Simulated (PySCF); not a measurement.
## Frequency calculation of TiH2O2

System: TiH2O2.
Method: RKS-based PBE0, Ti def2-TZVP, O def2-TZVP, H def2-TZVP; non-relativistic Hamiltonian; density fitting (PySCF 2.14.0).

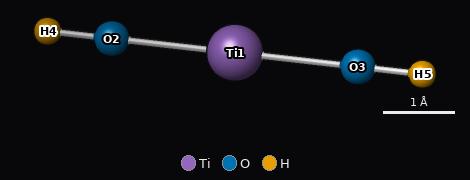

**Figure 1.** The structure (ball-and-stick view, seen at a tilt; atoms are numbered from 1 in the order of the input). Sticks mark near contacts.

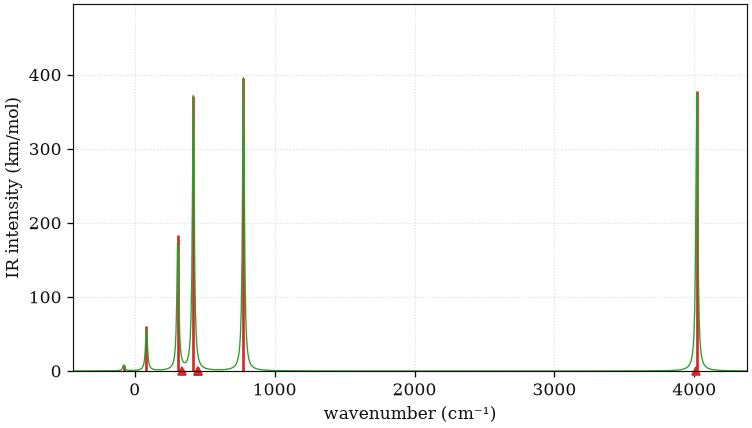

**Figure 2.** Harmonic infrared spectrum, unscaled: sticks (degenerate modes added up, dark ones marked on the axis) with a Lorentzian envelope of 16 cm⁻¹ full width, scaled to the tallest stick; imaginary modes are drawn at negative wavenumbers. 10 modes from 79i to 4018 cm⁻¹, 1 imaginary beyond 8i (79i cm⁻¹): not a clean minimum; so soft a mode can be a shallow saddle, an incomplete relaxation or noise of the force constants. The strongest line is at 777 cm⁻¹ (396 km/mol). All modes, in cm⁻¹ (km/mol): 79i (8.1), 84 (61), 308 (183), 339 (0.0), 419 (371), 453 (0.0), 455 (0.0), 777 (396), 4013 (0.0), 4018 (377).

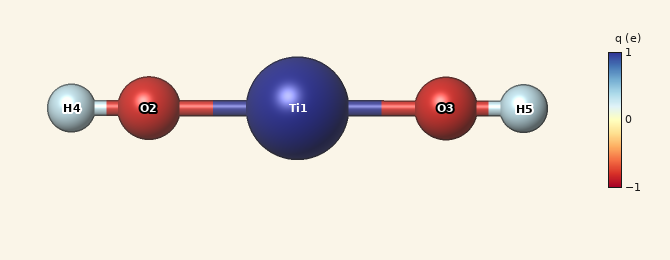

**Figure 3.** Mulliken charges, as the colour of each atom (ball-and-stick view, seen at a tilt; atoms are numbered from 1 in the order of the input). By element: Ti +1.00, O −0.82 and H +0.32 e.

The input that produced these results follows, with the program's output.

**Input**
```python
from pyscf import gto, scf, dft
mol = gto.M(atom='''
Ti     0.000000     0.000000     0.000000
O     -0.341758    -0.000000     1.788793
O      0.341758     0.000000    -1.788793
H     -0.520274     0.000000     2.723156
H      0.520274     0.000000    -2.723156''',
    basis={'Ti': 'def2-TZVP', 'O': 'def2-TZVP', 'H': 'def2-TZVP'},
    charge=0, spin=0)
mf = dft.RKS(mol, xc='PBE0')
mf.grids.atom_grid = (75, 302)
aux = {'Ti': 'def2-universal-JKFIT', 'O': 'def2-universal-JKFIT', 'H': 'def2-universal-JKFIT'}
mf = mf.density_fit(auxbasis=aux)
mf.conv_tol = 1e-09
mf.diis_space = 10
mf.max_cycle = 60
mf.verbose = 4
mf.kernel()
```

The script is an equivalent of the set-up of the self-consistent field. The run itself was carried out by a driver, which started from the orbitals of the step before it where there was one and computed the further properties.

Launched with:
```bash
OMP_NUM_THREADS=4 python axn.py task.json out
```

**What the program printed**
```
init E= -1000.83212798482
  HOMO = -0.136009301421559  LUMO = -0.0707419501442743  gap/eV = 1.77602
cycle= 1 E= -1000.83212798482  delta_E= 2.27e-13  |g|= 3.98e-06  |ddm|= 4.67e-06
  HOMO = -0.136010710443202  LUMO = -0.0707429201421306  gap/eV = 1.77603
Extra cycle  E= -1000.83212798479  delta_E= 2.27e-11  |g|= 9.98e-06  |ddm|= 1.06e-05
converged SCF energy = -1000.83212798479
```

**Results in brief**

| quantity | value |
| --- | --- |
| outcome | converged |
| total energy | −1000.832128 hartree |
| HOMO | −3.70 eV |
| LUMO | −1.93 eV |
| zero-point energy | 0.024753 hartree |
| dipole moment | 0.00 D |
| wavenumbers, lowest and highest | 79i and 4018 cm⁻¹ |
| hardware | 4 threads of Arm Neoverse V1, 24 GiB of memory available, shared host |
| wall time | 30 s (CPU time 92 s) |
| peak memory | 1.6 GiB |

Checks after the run noted: the SCF density has lower symmetry than the nuclear frame.
